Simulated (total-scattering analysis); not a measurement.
# Pair function of liquid W

600 atoms of liquid W at 3950 K were simulated by classical molecular dynamics, EAM W potential (Zhou et al., Acta Mater. 49, 4005 (2001)). The density is 17.07 g/cm³. All curves are averages over 8.0 ps. How it was made: 600 atoms placed at random at 17.4 g/cm³, melted at 4990 K for 8 ps, cooled at 50 K/ps.

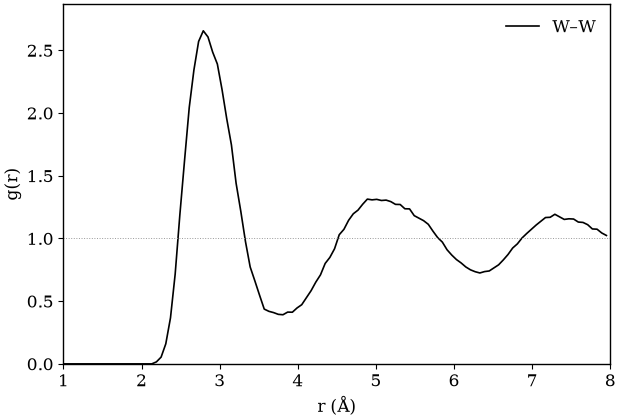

The W–W curve has its first peak at 2.78 Å and its first minimum at 3.80 Å. Counting up to there gives 12.71 W atoms around each W. g(r) doesn't fall to zero there (it stays at 0.40), so the count depends somewhat on where the shell is taken to end. At larger r the curves settle towards 1, since the order is only local.

Run time: 2.5 min on 1 thread of Arm Neoverse V1, shared host (LAMMPS, dynamics of 71508 steps in all, W, 600 atoms).
